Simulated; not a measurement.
```xyz
5
charge 0, multiplicity 2
C    -0.2014    0.5397    0.3721
Si    1.1600   -0.0426   -0.7834
F    -1.1944   -0.2172    0.8123
F     0.6606   -1.5711   -0.9522
H    -0.2776    1.5548    0.7731
```

What structure does this define?

The molecule is CHF2Si. The point group is Cs. It is an open-shell species. All atoms lie on one plane. Coordination: 1 C trigonal planar; 1 Si bent.

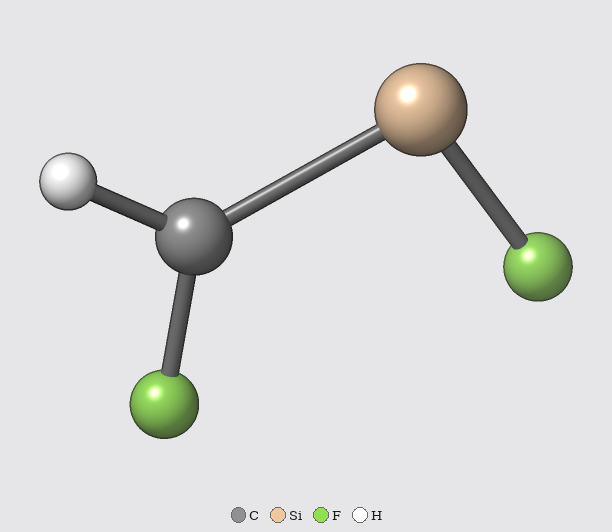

(Drawn from a calculation with the program.)

Time and hardware: the B3LYP-D4/def2-TZVPP run behind this (5 atoms in its input) took 4.3 s of wall time on 2 threads of Arm Neoverse V2. The host was shared, and the program was a development build.
